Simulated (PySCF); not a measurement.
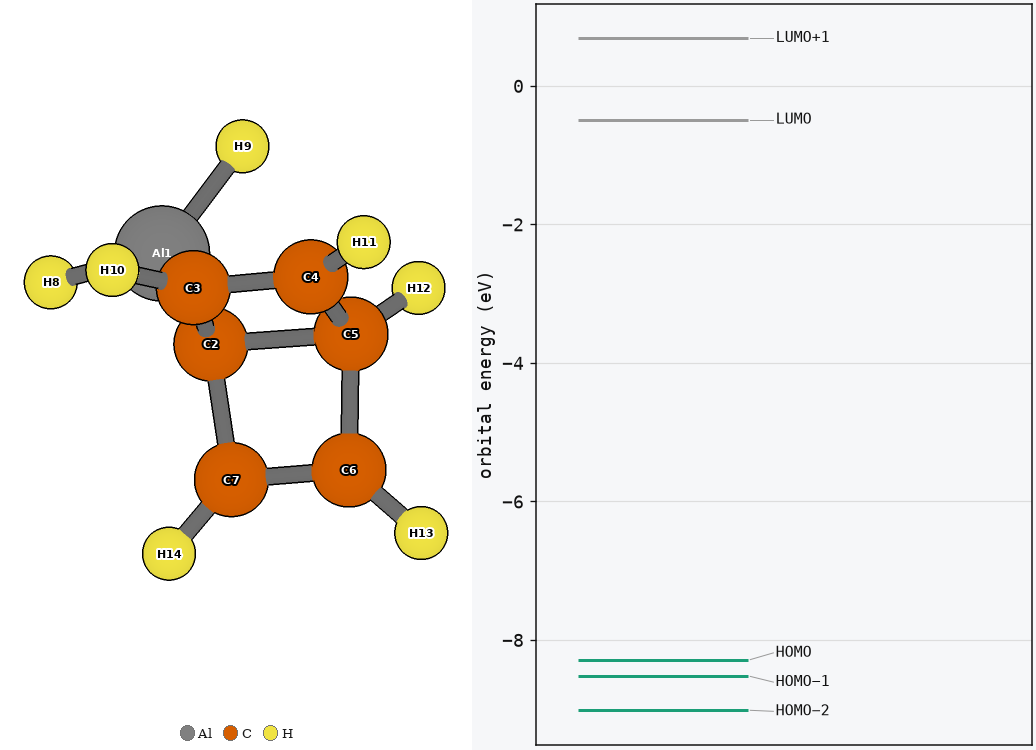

C₆H₇Al, SMILES [AlH2][C@]12C=C[C@H]1C=C2, singlet. Kohn-Sham orbital energies near the frontier, CAM-B3LYP/def2-SVPD, PySCF 2.14.0, at a GFN2-xTB geometry (no frequency check), isolated molecule; empty levels in grey, levels within 0.03 eV side by side.

Question: Where do the frontier orbitals lie?

Answer: HOMO at −8.28 eV, LUMO at −0.49 eV, 7.80 eV apart.

Question: On which atoms do HOMO and LUMO mostly sit?

Answer: HOMO: C6 24 %, C7 24 %, C3 20 %. LUMO: Al1 60 %, H8/H9 10 % each (Löwdin shares).

Question: List the levels with the atoms that carry most of them (a dash for levels above zero or within 0.03 eV of another, where shares mean little).

Answer:
| orbital | energy (eV) | Löwdin shares |
| --- | --- | --- |
| LUMO+1 | 0.69 | – |
| LUMO | −0.49 | Al1 60 %, H8/H9 10 % each |
| HOMO | −8.28 | C6 24 %, C7 24 %, C3 20 % |
| HOMO−1 | −8.53 | C2 20 %, C4 17 %, C3 15 % |
| HOMO−2 | −9.02 | C2 27 %, C5 21 %, Al1 11 % |

Known limits of this run: the tight-binding geometry is rougher than a DFT one and adds to the error; empty levels above zero depend strongly on the basis.

Timing: the TDDFT CAM-B3LYP/def2-SVPD run behind this (14 atoms in its input) needed 61 s of wall time on one thread of Arm Neoverse N1, with a peak memory of 0.91 GiB. The host was shared with other jobs.
